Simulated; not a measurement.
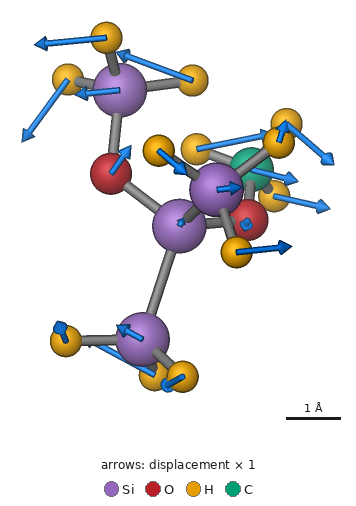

This is a relaxation of CH12O2Si4. The starting structure is drawn; blue arrows show the displacements, at their true length. The two geometries are superimposed by the best rigid fit.

The picture is a ball-and-stick view, seen from a free direction.

The run prepares the start of a later molecular dynamics calculation, from a guessed geometry.

Method: RKS B3LYP-D4/6-31G. (no spin polarisation; force threshold 0.02 eV/Å; at most 40 steps)

Atoms of which element are displaced furthest, and by how much?

Hydrogen: up to 1.68 Å, against 0.99 Å for carbon.

What did the optimiser do to the structure, and how much energy did it gain?

The energy falls by 2.010 eV in 35 geometry steps. The largest force component goes from 1.9 to 0.019 eV/Å. The atom that moves furthest after the best rigid fit is an H atom (1.68 Å). Largest moves by element: H 1.68 Å, C 0.99 Å, Si 0.88 Å, O 0.68 Å. Some distances before and after: Si–Si 2.980 → 3.325 Å, Si–Si 2.218 → 2.376 Å, O–Si 1.679 → 1.737 Å, H–Si 1.460 → 1.506 Å. Among the angles between lasting bonds that change: Si–O–Si 125.0° → 154.5°, Si–Si–Si 109.5° → 117.4°, Si–Si–O 109.5° → 102.0°. Among other motions, groups turn about O–Si by about 105°, O–Si by about 100°, O–Si by about 50°.

Limits of the set-up: the basis has no polarisation functions, which atoms past neon need.

Run time: the B3LYP-D4/6-31G relaxation behind this (19 atoms in its input) took 3.5 min (wall time) on 2 threads of Arm Neoverse V2, with a peak memory of 0.31 GiB. Launch command: `dft run input.yaml --threads 2 --pin off --max-ram 3072MiB --backend cpu --events-out ev --progress --plain --runs-dir out`. The host was shared with other jobs. The program was a development build.
